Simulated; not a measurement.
# Where in k electrons pass: Σ3(111) grain boundary in fcc Cu with N (interstitial)

Electrons pass Σ3(111) grain boundary in fcc Cu with N (interstitial) along the stacking direction (PBE). Each point is one wave vector in the plane, which is kept on the way through; one spin is counted, at the Fermi level. The mesh has 28 × 28 points. The cell repeats in the plane, so there is one such atom to every 11 Å².

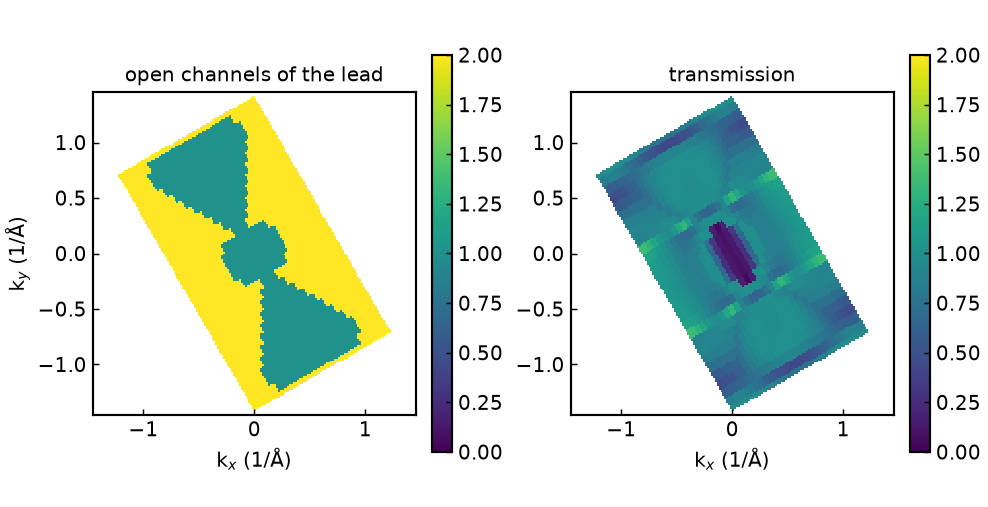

Averaged over the zone the lead offers 1.59 channels a cell and 0.85 passes, 53 %.

Values given without a source come from calculations.

The run (SCF and transmission, PBE, Cu44N, 45 atoms, k-mesh 11×11×1, cutoff 420 eV) took 30 min on 4 threads of Arm Neoverse V1, shared host.
